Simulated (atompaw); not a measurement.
# Pseudopotential generation, with input and output: Te

Tellurium (Te, Z = 52), core [Ar] 3d10 4s2, reference valence 4p6 4d10 5s2 5p4, valence charge 22. Level asked for: PAW (atompaw) potential, PBE, scalar-relativistic, made with atompaw 4.2.0.5.

## The input
```
Te 52
GGA-PBE scalarrelativistic loggrid 1500 logderivrange -10 5 376
5 5 4 0 0 0
5 1 4
0 0 0
c
c
c
c
v
c
c
v
v
c
v
3
1.70 1.30 1.60 0.95
y
1.35
n
n
y
-1.35
n
y
0.2
y
1.1
n
custom rrkj vanderbiltortho besselshape
4 0 troulliermartins
1.35
1.70
1.25
1.60
1.70
1.70
1.70
1.70
```

The lines that ask for output files, and the closing END, are left off the end of the input.

Hardware: 1 CPU thread, shared host.

Launched with:
```bash
atompaw < Te.input > Te.log
```

## Output
```
 Completed calculations for Te (AE)

 Exchange-correlation type: GGA, Perdew-Burke-Ernzerhof

 Radial integration grid is logarithmic
 r0 =   1.6774151E-04 h =   8.7225585E-03   n =      1500 rmax =   8.0000000E+01

 Scalar relativistic calculation

 AEatom converged in  34 iterations
   nz     =  52.00
   delta  =       2.781728838986E-15

 All Electron Orbital energies:
  n  l      occupancy      energy
  1  0      2.0000000E+00 -2.3247109E+03
  2  0      2.0000000E+00 -3.5649339E+02
  3  0      2.0000000E+00 -7.0943618E+01
  4  0      2.0000000E+00 -1.2082281E+01
  5  0      2.0000000E+00 -1.1104622E+00
  2  1      6.0000000E+00 -3.2001236E+02
  3  1      6.0000000E+00 -5.9086363E+01
  4  1      6.0000000E+00 -8.4089131E+00
  5  1      4.0000000E+00 -4.3755969E-01
  3  2      1.0000000E+01 -4.1163048E+01
  4  2      1.0000000E+01 -3.0614359E+00

 Total energy
   Total                    :   -13588.96329560059894

 ---
 Completed calculations for Te (SC)

 Exchange-correlation type: GGA, Perdew-Burke-Ernzerhof

 Radial integration grid is logarithmic
 r0 =   1.6774151E-04 h =   8.7225585E-03   n =      1500 rmax =   8.0000000E+01

 Scalar relativistic calculation

 SCatom converged in   5 iterations
   nz     =  52.00
   delta  =       1.397173008837E-17

 Valence Electron Orbital energies:
  n  l      occupancy      energy
   5  0      2.0000000E+00 -1.1104622E+00
   4  1      6.0000000E+00 -8.4089131E+00
   5  1      4.0000000E+00 -4.3755969E-01
   4  2      1.0000000E+01 -3.0614359E+00

 Total energy
   Total                    :   -13588.96329554963995
   Valence                  :     -734.91414408200603

 PAW parameters:
       lmax =            3
         rc =    1.7079302234444003
        irc =         1059
   rc_shape =    1.3032386491452730
    rc_vloc =    1.6067574612453746
    rc_core =   0.95198390281663248
   Vloc: Norm-conserving Troullier-Martins with l= 4;e=   0.0000E+00
   Projector type: RRKJ pseudization + Vanderbilt ortho.
   Bessel compensation charge shape zeroed at   1.3032E+00

 Number of basis functions     8
 No.   n  nodes  l      Energy         Cp coeff         Occ
  1    5    4    0   -0.1110462E+01  0.2800956E+00  0.2000000E+01
  2  999    5    0    0.1350000E+01  0.1713174E+00  0.0000000E+00
  3    4    2    1   -0.8408913E+01 -0.2951877E+01  0.6000000E+01
  4    5    3    1   -0.4375597E+00  0.3968872E+01  0.4000000E+01
  5    4    1    2   -0.3061436E+01 -0.1435949E+01  0.1000000E+02
  6  999    2    2   -0.1350000E+01 -0.1081557E+00  0.0000000E+00
  7  999    0    3    0.2000000E+00  0.1467541E+04  0.0000000E+00
  8  999    1    3    0.1100000E+01  0.7173228E+03  0.0000000E+00

 Eigenvalues of overlap operator (in the basis of projectors):
    1       -1.66671668E-02
    2       -3.63078778E-03
    3        6.10862588E-01
    4        1.15046781E+00
    5        1.38147658E+00
    6        3.77069243E+01
    7        3.64364614E+02
    8        4.63172890E+06

The overlap operator has at least one negative eigenvalue!
It might be not positive definite...
Program is stopping.
This probably means that your projectors are too similar
or that your PAW basis is incomplete.
Advice: try to change your input parameters (f.i. : reference energies).
```

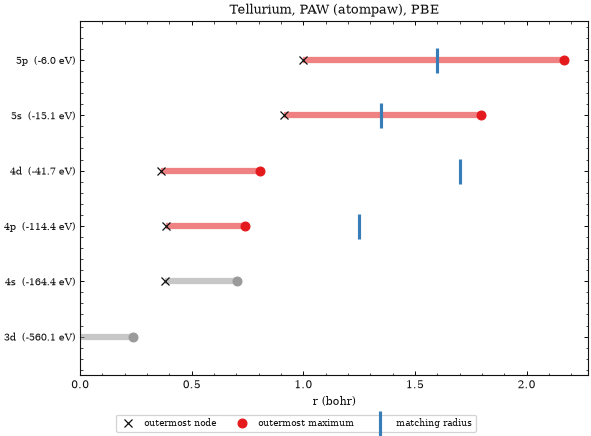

Outer shells of the all-electron reference atom: each bar runs from the outermost node (or the nucleus) to the outermost maximum of u(r); the tick is the radius chosen for the pseudo-wave. Shells without a tick have no pseudo-wave of their own. Levels, nodes and maxima are from ld1.x, scalar-relativistic.

- Radii against the shells: 4p: 1.25 bohr, outside the maximum; 4d: 1.70 bohr, outside the maximum; 5s: 1.35 bohr, between node and maximum; 5p: 1.60 bohr, between node and maximum.

## Outcome

```
 quantity                value
  outcome  ended with an error
wall time                4.4 s
```

## What went wrong

The generator stopped with the message “atompaw: The overlap operator has at least one negative eigenvalue!”. In words: the overlap operator built from these waves and projectors is not positive definite.
